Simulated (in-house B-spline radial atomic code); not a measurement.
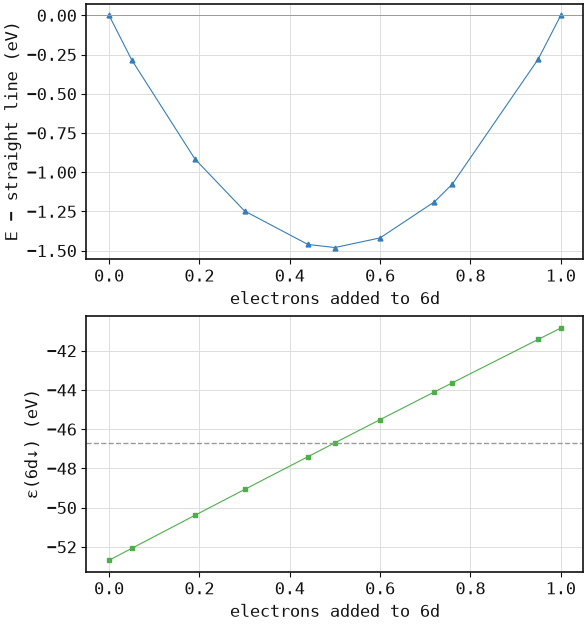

Theory: scalar-relativistic (spin-free one-electron X2C) PBE0, spin-polarised, spherical fractional occupations, Fermi nucleus, basis-set limit (computed with an in-house B-spline radial code). The occupation of the 6d shell is varied from Cn⁴⁺ ([Rn] 5f14 6d6 7s2 (high spin)) to Cn³⁺ ([Rn] 5f14 6d7 7s2 (high spin)), with spherical fractional occupations. The plot shows the total energy less the straight line between the end points, and the eigenvalue of 6d↓ (the dashed line is minus the energy to take the whole electron out).

Q: What does the shape say about the method?

A: The curve is convex (below the straight line), with the largest deviation among the points computed, −1.48 eV, at 0.5. The end points differ by 46.7 eV, the energy to take the electron out. The eigenvalue, which is the slope of the energy (Janak's theorem), moves from −52.7 eV at 0 to −40.8 eV at 1; for a straight line it would stay constant, and a parabola would sag by an eighth of this change, scaled to a whole electron, 1.48 eV. Convexity is the mark of the delocalisation error, which puts fractional charges too low; for p, d and f shells the spherical spreading of the fraction adds to it. The shell lies under occupied ones, so the straight line is a guide here rather than an exact condition. Exact exchange at spherical fractional occupations leaves self-interaction in partly filled shells, which adds to the curvature.

Run times: 11 timed runs behind this took 0.27 to 0.54 s of wall time each (median 0.38 s), on one thread (processor not recorded).
